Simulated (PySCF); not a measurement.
## Run report: V⁻, atomic calculation

V⁻, configuration 1s2 2s2 2p6 3s2 3p6 3d4 4s2, multiplicity 5. Computed at this level: unrestricted r2SCAN, def2-QZVPPD, non-relativistic, point nucleus (PySCF).

### The input
```python
from pyscf import gto, scf, dft, mp, cc
import basis_set_exchange as bse
mol = gto.M(atom="V 0 0 0", charge=-1, spin=4, symmetry="D2h",
            basis=gto.basis.parse(bse.get_basis("def2-QZVPPD", elements=["V"], fmt="nwchem")))
mf = dft.UKS(mol, xc="R2SCAN")
mf.irrep_nelec = {'Ag': (5, 4), 'B1g': (1, 0), 'B2g': (1, 0), 'B3g': (1, 0), 'B1u': (2, 2), 'B2u': (2, 2), 'B3u': (2, 2)}
mf.kernel()
```

The script is an equivalent of what the driver set up; the driver started from orbitals of its own, so the log can be shorter than this script's would be, and it computed the properties (radii, ⟨L²⟩, response) afterwards. It held the occupations shell by shell, which the script's counts by irreducible representation don't always enforce.

Hardware: 1 CPU thread, shared host.

### Output (extracts)
```
damping factor = 0
level_shift factor = 0
DIIS = <class 'pyscf.scf.diis.CDIIS'>
diis_start_cycle = 1
diis_space = 10
diis_damp = 0
SCF conv_tol = 1e-09
SCF conv_tol_grad = None
number electrons alpha = 14  beta = 10
XC functionals = R2SCAN
    J. W. Furness, A. D. Kaplan, J. Ning, J. P. Perdew, and J. Sun.,  J. Phys. Chem. Lett. 11, 8208-8215 (2020)
    J. W. Furness, A. D. Kaplan, J. Ning, J. P. Perdew, and J. Sun.,  J. Phys. Chem. Lett. 11, 9248-9248 (2020)
    J. W. Furness, A. D. Kaplan, J. Ning, J. P. Perdew, and J. Sun.,  J. Phys. Chem. Lett. 11, 8208-8215 (2020)
    J. W. Furness, A. D. Kaplan, J. Ning, J. P. Perdew, and J. Sun.,  J. Phys. Chem. Lett. 11, 9248-9248 (2020)
cycle= 1 E= -943.90006909348  delta_E= -0.0112  |g|= 0.141  |ddm|= 0.932
cycle= 2 E= -943.867820886522  delta_E= 0.0322  |g|= 0.319  |ddm|= 0.882
cycle= 3 E= -943.908420118509  delta_E= -0.0406  |g|= 0.0095  |ddm|= 0.431
cycle= 4 E= -943.908474501142  delta_E= -5.44e-05  |g|= 0.00801  |ddm|= 0.0518
cycle= 5 E= -943.908505673985  delta_E= -3.12e-05  |g|= 0.000301  |ddm|= 0.0265
cycle= 6 E= -943.908505860356  delta_E= -1.86e-07  |g|= 9.49e-05  |ddm|= 0.00509
cycle= 7 E= -943.908505890403  delta_E= -3e-08  |g|= 1.72e-05  |ddm|= 0.0029
cycle= 8 E= -943.90850589101  delta_E= -6.07e-10  |g|= 3.13e-06  |ddm|= 0.000329
converged SCF energy = -943.90850589101  <S^2> = 6.1127079  2S+1 = 5.0448817
```

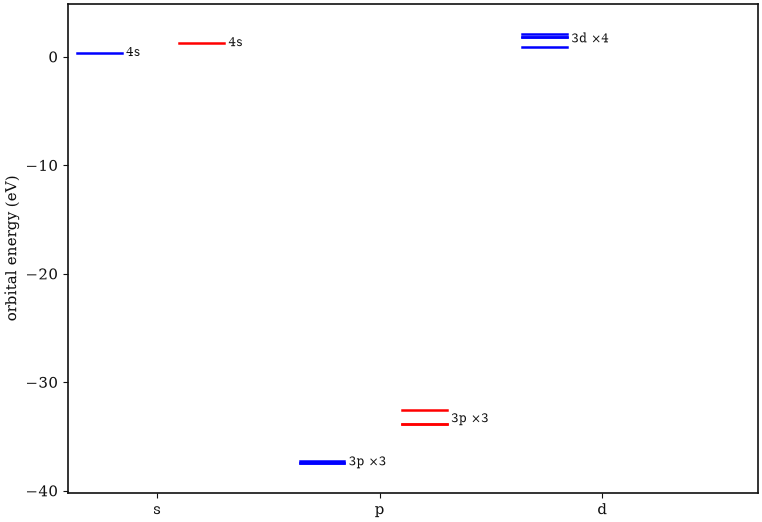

*Orbital energies of the mean field, from the top down to −37.4 eV, by angular momentum, α spin at the left of each column and β at the right; ×n counts the orbitals under one label.*

The highest filled orbital is 3d α at 2.11 eV, the lowest empty one p β at 2.55 eV. A filled level above zero isn't a property of the atom (see the remarks).

### Summary

| quantity | value |
| --- | --- |
| outcome | converged; a filled orbital lies above zero |
| total energy | −943.908506 hartree |
| kinetic energy | 942.325873 hartree |
| ⟨S²⟩ | 6.113 |
| ⟨L²⟩ | 6.03 |
| SCF iterations | 8 |
| CPU time | 4.6 s (integrals apart) |

### Remarks

The highest filled orbital (3d, 2.11 eV) lies above zero. That is common for anions, where the functional's self-interaction leaves the outer electrons unbound; only the finite basis holds them, so such levels depend on it.
